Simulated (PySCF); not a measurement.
# NMR shielding calculation of C3H11F3O2Si3

System: C3H11F3O2Si3.
Method: GIAO B3LYP/6-31G* NMR shielding, non-relativistic, gas phase (PySCF 2.14.0).

The geometry comes from this level: GFN2-xTB. Figures and captions count atoms from 1; the log counts them from 0 in places.

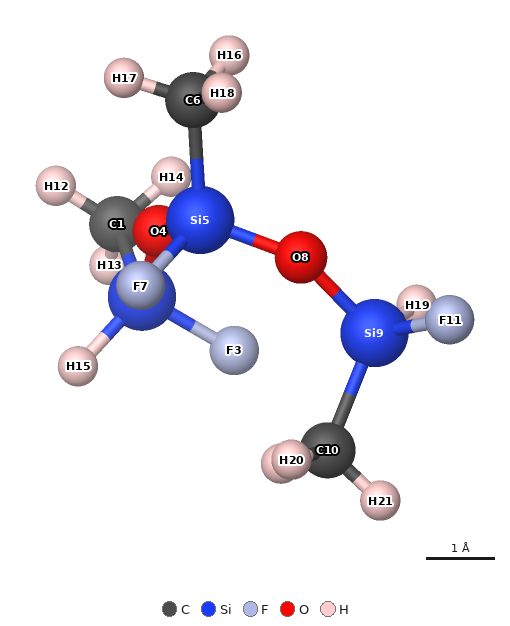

Figure 1. The structure (ball-and-stick view, seen at a tilt; atoms are numbered from 1 in the order of the input).

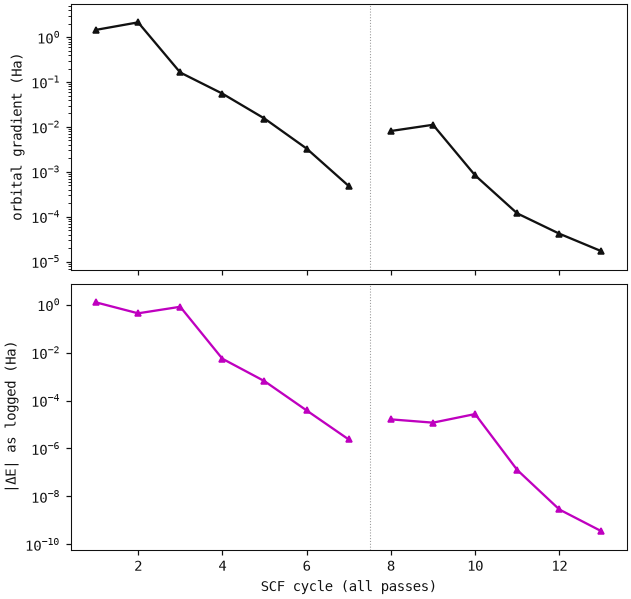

Figure 2. Convergence of the self-consistent field: orbital gradient and size of the energy change against the SCF cycle. The dotted line marks the change from a coarse to the final integration grid. The first 7 cycles use a coarse grid, the final grid takes over at cycle 8, and the field converges after 13 cycles in all.

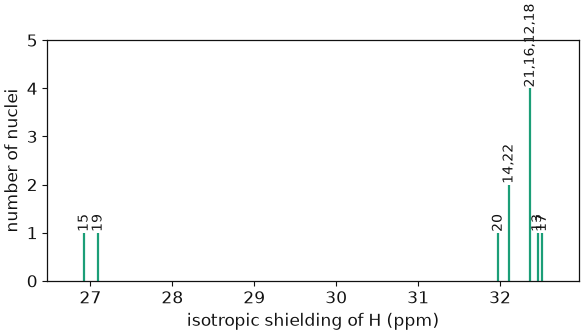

Figure 3. Isotropic shieldings of the hydrogen nuclei in this fixed geometry, labelled by atom number; shielding grows to the right, so chemical shift grows to the left. The least shielded is H15 (26.9 ppm), the most shielded H17 (32.5 ppm).

The input and output of the run follow.

## The input
```
{"job": {"xc": "B3LYP", "basis": "6-31G*", "kind": "nmr", "pop": false}, "charge": 0, "multiplicity": 1}
C      3.062628    -1.387533     0.902858
Si     1.520729    -1.365708    -0.182596
F      0.280442    -1.943226     0.677853
O      1.187787     0.174459    -0.536393
Si     0.087401     1.244347    -1.044468
C      0.755555     2.993099    -0.919608
F     -0.219127     0.823522    -2.569670
O     -1.291236     1.072872    -0.244257
Si    -2.420117     0.105931     0.413378
C     -2.832397    -1.363146    -0.694689
F     -3.693458     1.092240     0.481662
H      3.930910    -1.001815     0.378358
H      3.292439    -2.399964     1.219434
H      2.923678    -0.785192     1.797609
H      1.523257    -2.170976    -1.390454
H      1.029271     3.248694     0.098460
H      1.635974     3.114095    -1.542163
H      0.010743     3.708389    -1.251741
H     -2.046601    -0.141148     1.792439
H     -2.982386    -1.040441    -1.723345
H     -3.737821    -1.866867    -0.368900
H     -2.028079    -2.092249    -0.692085
```

The first line tells a small driver script what to run in PySCF; the rest is the geometry in Å.

Launch command:
```bash
OMP_NUM_THREADS=1 python <driver script> task.json out
```

## Output
```
coarse grid: 20384 points
cycle   1  E = -1439.5162304061  dE =  1.242e+00  |g| = 1.454e+00  |ddm| = 4.275e+00
cycle   2  E = -1439.0824840557  dE =  4.337e-01  |g| = 2.138e+00  |ddm| = 2.593e+00
cycle   3  E = -1439.8960646116  dE = -8.136e-01  |g| = 1.632e-01  |ddm| = 1.625e+00
cycle   4  E = -1439.9016014373  dE = -5.537e-03  |g| = 5.524e-02  |ddm| = 1.704e-01
cycle   5  E = -1439.9022440782  dE = -6.426e-04  |g| = 1.538e-02  |ddm| = 4.683e-02
cycle   6  E = -1439.9022826813  dE = -3.860e-05  |g| = 3.295e-03  |ddm| = 1.239e-02
cycle   7  E = -1439.9022850509  dE = -2.370e-06  |g| = 4.821e-04  |ddm| = 3.430e-03
final grid: 185728 points
cycle   8  E = -1439.8117820040  dE = -1.636e-05  |g| = 8.108e-03  |ddm| = 2.046e-02
cycle   9  E = -1439.8117700790  dE =  1.192e-05  |g| = 1.116e-02  |ddm| = 1.492e-02
cycle  10  E = -1439.8117973339  dE = -2.725e-05  |g| = 8.333e-04  |ddm| = 8.632e-03
cycle  11  E = -1439.8117974605  dE = -1.266e-07  |g| = 1.183e-04  |ddm| = 6.983e-04
cycle  12  E = -1439.8117974633  dE = -2.844e-09  |g| = 4.174e-05  |ddm| = 1.601e-04
cycle  13  E = -1439.8117974637  dE = -3.520e-10  |g| = 1.698e-05  |ddm| = 4.510e-05
converged SCF energy = -1439.8117974637

GIAO shielding tensors (ppm)
atom      isotropic    diamagn.    paramagn.     s11        s22        s33       span
  0 C      190.775     250.764     -59.989    184.134    186.689    201.502     17.369
  1 Si     421.737     883.158    -461.421    391.583    411.578    462.051     70.468
  2 F      341.490     474.350    -132.860    283.753    354.755    385.964    102.211
  3 O      232.712     400.555    -167.843    176.799    239.143    282.194    105.395
  4 Si     462.681     883.611    -420.930    437.717    444.348    505.979     68.262
  5 C      195.332     251.050     -55.718    191.125    191.693    203.178     12.054
  6 F      322.708     471.237    -148.530    274.975    291.637    401.512    126.536
  7 O      233.700     398.960    -165.260    182.416    231.664    287.020    104.604
  8 Si     417.449     879.477    -462.028    382.489    413.690    456.166     73.677
  9 C      190.473     253.659     -63.186    183.326    187.151    200.942     17.617
 10 F      331.842     466.191    -134.349    258.335    357.485    379.706    121.371
 11 H       32.369      29.641       2.728     28.019     30.433     38.656     10.637
 12 H       32.459      28.763       3.696     28.082     29.785     39.509     11.428
 13 H       32.105      32.163      -0.058     27.901     30.806     37.607      9.706
 14 H       26.922      31.681      -4.759     23.366     24.616     32.785      9.420
 15 H       32.357      31.997       0.359     27.960     30.574     38.535     10.575
 16 H       32.515      29.562       2.953     28.003     30.142     39.399     11.396
 17 H       32.402      29.006       3.396     27.637     30.186     39.383     11.745
 18 H       27.093      33.231      -6.138     23.171     25.592     32.515      9.344
 19 H       31.976      31.312       0.665     27.945     30.733     37.251      9.307
 20 H       32.343      28.588       3.755     28.000     29.179     39.851     11.851
 21 H       32.110      34.132      -2.021     27.038     31.573     37.720     10.683
```

## Summary

```tsv
quantity	value
outcome	converged
total energy	−1439.811797 hartree
HOMO	−8.37 eV
LUMO	1.16 eV
dipole moment	3.03 D
isotropic shielding, C	190.5 to 195.3 ppm
isotropic shielding, Si	417.4 to 462.7 ppm
isotropic shielding, F	322.7 to 341.5 ppm
isotropic shielding, O	232.7 to 233.7 ppm
isotropic shielding, H	26.9 to 32.5 ppm
hardware	1 CPU thread, shared host
wall time	41 s
peak memory	0.97 GiB
```

Hardware: one thread of Arm Neoverse V1. The machine was shared with other jobs.
